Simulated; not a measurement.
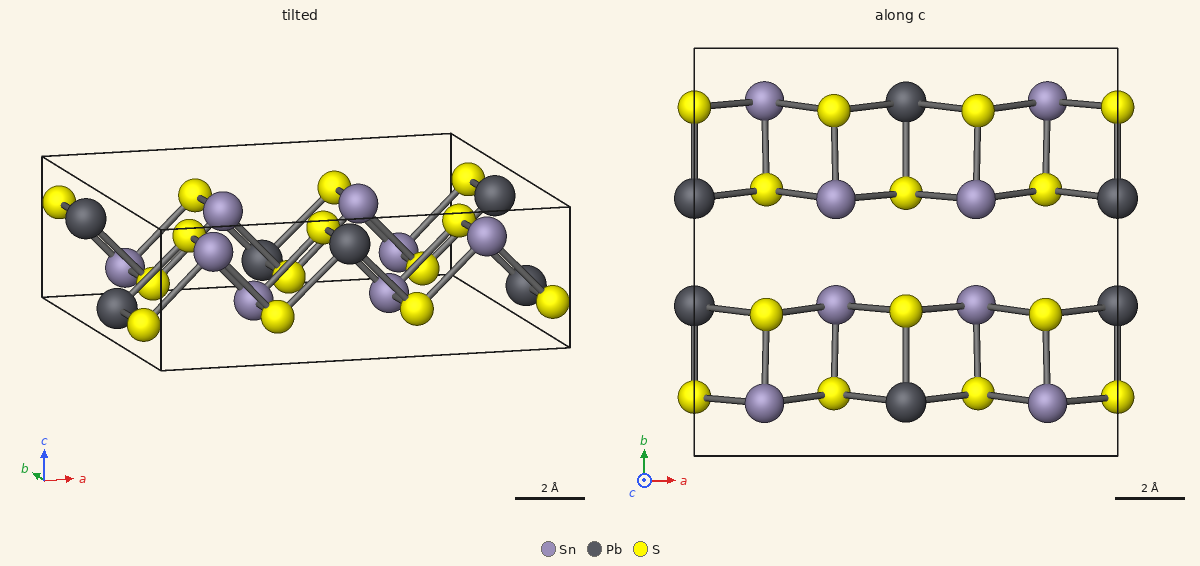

This ball-and-stick model is shown slightly off an axis and along the c axis. Thin lines show the conventional unit cell, with boundary atoms drawn in all their periodic places.

Sn$_{2}$PbS$_{3}$, space group Cmcm (No. 63), a = 12.440 Å, b = 11.988 Å, c = 4.175 Å, α = 90.00°, β = 90.00°, γ = 90.00°. Provenance: a structure type filled with these elements by a generator (whether the compound takes this form wasn't checked). Earlier steps of the study, as a rule a relaxation of our own, may have changed the cell and positions, so they can lie some per cent off the listed ones. It was run through an electronic-structure code as a DFT input.

This one geometry was computed with an electronic-structure code (DFT, plane waves, PAW) at three levels of theory: LDA, PBE and r2SCAN.

### Which level gives the highest pressure at this volume, and what does that say about its equilibrium volume?

Highest: PBE (0.0 GPa), which points to the largest equilibrium volume. Lowest, with the smallest volume: LDA (-4.4 GPa). Levels within 0.5 GPa of each other can't be told apart.

### How does the band gap change with the level of theory?

LDA: a gap of 0.51 eV, indirect; PBE: a gap of 0.62 eV, indirect; r2SCAN: a gap of 0.80 eV, indirect.

### Collect the results in a table.

| level | cutoff (eV) | k-mesh of the run's cell | gap (eV) | pressure (GPa) |
| --- | --- | --- | --- | --- |
| LDA | 420 | 4×4×8 | 0.51 | -4.4 |
| PBE | 420 | 4×4×8 | 0.62 | 0.0 |
| r2SCAN | 500 | 4×4×8 | 0.80 | -1.2 |

Gaps are taken on the k-mesh, the band path or extra points of each run.

Wall times with 12 atoms in the input: LDA single point, 8.4 min; PBE single point, 8.6 min; r2SCAN single point, 14 min. They ran on one thread of Intel Xeon at 2.5 GHz (Skylake/Cascade Lake). Launch command: `dft run input.yaml --threads 1 --pin off --max-ram 2560MiB --backend cpu --events-out ev --progress --plain --runs-dir out`. The times give a sense of scale, and aren't a controlled comparison. The hosts were shared with other jobs. The program was a development build.
